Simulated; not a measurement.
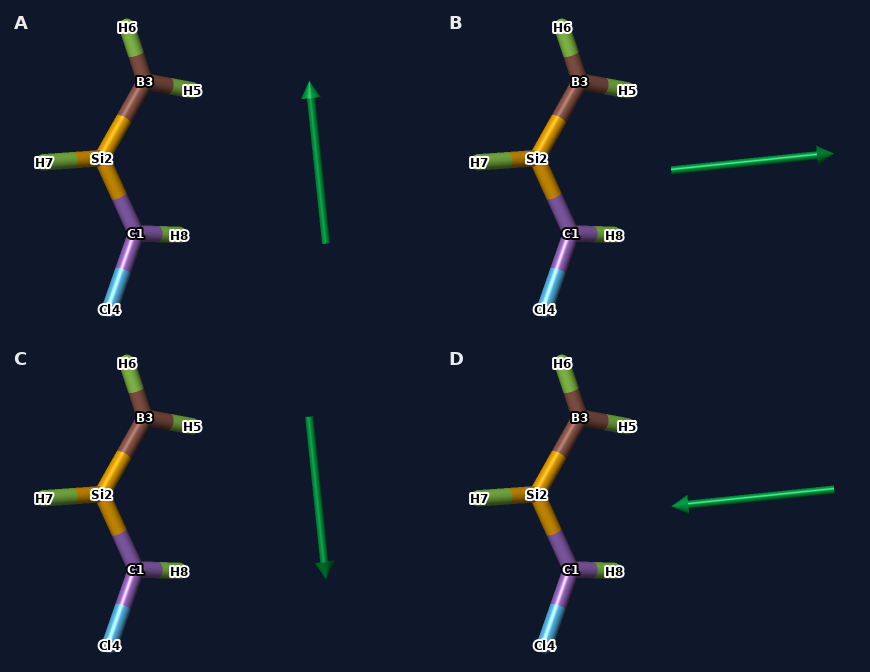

The same molecule four times, each with an arrow. Computed geometry: PBE-D4/def2-SVP optimisation. No frequency run is at hand to confirm it as a minimum. Properties computed with RKS PBE-D4/def2-SVP.

### Which arrow points along the dipole moment, from the negative to the positive end?

C. The dipole moment is 0.26 D; it points from the side of H6 to the side of Cl4 (the outermost atoms at the two ends).

A run of the calculation behind this (8 atoms in its input) took 12 s (wall time) on 2 threads of Arm Neoverse V2. The host was shared, and the program was a development build.
